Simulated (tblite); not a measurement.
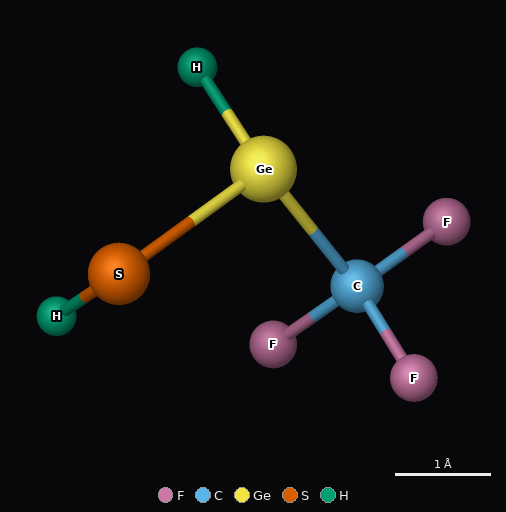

This is the input geometry for a relaxation of CH2F3GeS (multiplicity 2). A ball-and-stick model, seen at a tilt.

Theory: GFN2-xTB geometry optimisation, gas phase (tblite).

```xyz
8

F    -2.2361    0.4786    0.0815
C    -1.0855   -0.2560    0.1252
F    -1.2932   -1.5090   -0.4181
F    -0.6881   -0.4001    1.4425
Ge    0.3154    0.6535   -0.8535
S     2.1800   -0.5438   -0.7909
H     0.5720    2.0499   -0.2315
H     2.2446   -0.4637    0.6203
```

> Predict the outcome.

Over 77 geometry steps the energy falls by 65.9 kJ/mol. The atom that moves furthest after the best rigid fit is S6 (0.99 Å). Largest moves by element: S 0.99 Å, H 0.97 Å, Ge 0.23 Å, F 0.15 Å, C 0.08 Å. Some distances before and after: C2–Ge5 1.936 → 2.097 Å, S6–H8 1.415 → 1.331 Å, C2–F3 1.381 → 1.344 Å, F1–C2 1.366 → 1.339 Å. Among the angles between lasting bonds that change: S6–Ge5–H7 109.6° → 98.2°, C2–Ge5–H7 109.9° → 98.7°, C2–Ge5–S6 109.9° → 102.2°. Among other motions, groups turn about Ge5–S6 by about 100°, C2–Ge5 by about 20°.

The structure at the end:

```xyz
8

F    -2.1355    0.4799    0.1468
C    -1.0158   -0.2546    0.1604
F    -1.3321   -1.4860   -0.2741
F    -0.6365   -0.3783    1.4421
Ge    0.4312    0.6670   -1.0460
S     2.3416    0.0708   -0.0364
H     0.3225    2.1310   -0.4728
H     2.0337   -1.2204    0.0554
```

The end point in the same view:

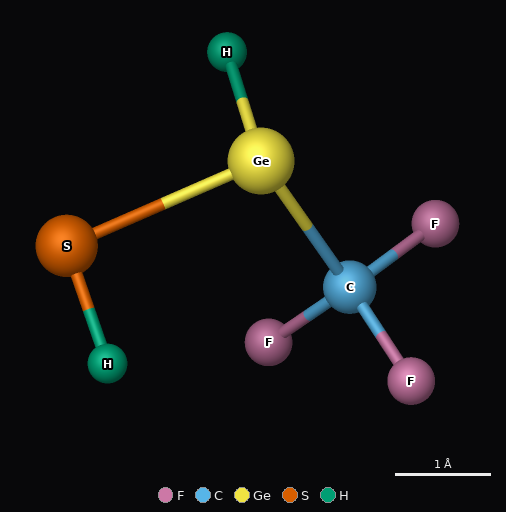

Cost: the GFN2-xTB geometry optimisation behind this (8 atoms in its input) took 0.29 s (wall time) on one thread of Arm Neoverse V2, with a peak memory of 0.18 GiB. The host was shared with other jobs.
